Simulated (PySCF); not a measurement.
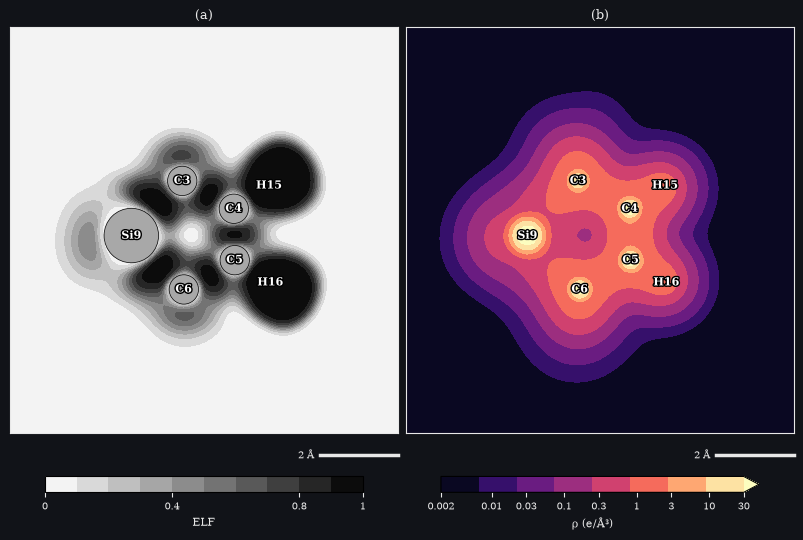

*C$_{6}$H$_{10}$N$_{2}$Si. (a) ELF; (b) total electron density on the plane of atoms C5, C6 and Si9. Grey discs cover the atomic cores in the ELF map.*

Geometry: GFN2-xTB.

Computed with PySCF 2.14.0, PBE0/pcSseg-1, SCF density, gas phase, non-relativistic.

Input

```
{"job": {"kind": "nmr", "xc": "PBE0", "basis": "pcSseg-1"}, "charge": 0, "multiplicity": 1}
C      2.233145    -0.776191    -0.033392
N      1.912462     0.484710    -0.670113
C      0.533771     0.926818    -0.487846
C      0.087085     0.969419     0.953268
C     -0.942438     0.235149     1.335483
C     -1.668297    -0.593874     0.305643
C     -3.054247    -0.243850     0.274836
N     -4.157681     0.060365     0.242012
Si    -0.777114    -0.178256    -1.358411
H      3.267711    -1.026716    -0.264454
H      2.108493    -0.769931     1.058975
H      1.590109    -1.554214    -0.444242
H      2.548457     1.200115    -0.327394
H      0.495473     1.942899    -0.898523
H      0.654865     1.575655     1.646338
H     -1.304437     0.207658     2.353441
H     -1.605268    -1.656677     0.563969
H     -1.643933     0.596006    -2.244584
H     -0.287960    -1.389833    -2.012468
```

Launched as:

```sh
OMP_NUM_THREADS=1 python probes_run.py task.json out
```

**What do the fields say about this system?**

The section cuts through C, Si and H sites.
C–C (1.32 Å): ρ at the midpoint is about 2.4 e/Å³; the ELF peaks at about 0.90 between the atoms: a multiple bond.
C–Si (1.92 Å): the density is about 0.91 e/Å³ at the midpoint; the ELF peaks at about 0.95 between the atoms (a shared electron pair).
C–C (1.51 Å): ρ at the midpoint is about 1.7 e/Å³; the ELF peaks at about 0.95 between the atoms: a shared electron pair.
C–H (1.08 Å): ρ is about 2 e/Å³ halfway; the ELF climbs to about 1 towards the hydrogen, as it does in any bond to H: an ordinary covalent bond to hydrogen.

Time and hardware: the PBE0/pcSseg-1 NMR shielding run behind this (19 atoms in its input) needed 54 s of wall time on one thread of Intel Xeon Platinum 8375C, with a peak memory of 0.94 GiB. The host was shared with other jobs.
